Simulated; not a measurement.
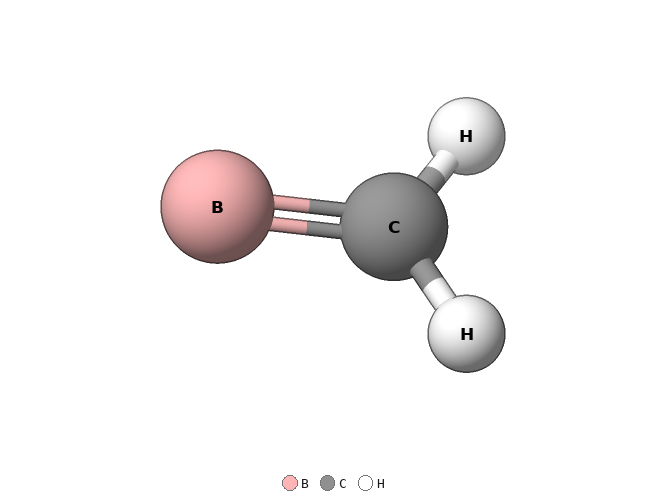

The species is neutral and a spin doublet. Computed geometry: PBE0-D4/def2-TZVP optimisation. No frequency run is at hand to confirm it as a minimum. Method: UKS r2SCAN-D4/def2-TZVPP.

Predict the main results.

The species is CH₂B (`[B]=C`).
- ⟨S²⟩ of the determinant: 0.776

The r2SCAN-D4/def2-TZVPP run behind this (4 atoms in its input) took 1.5 s of wall time on 2 threads of Arm Neoverse V2. The host was shared, so the time is rough. The program was a development build.
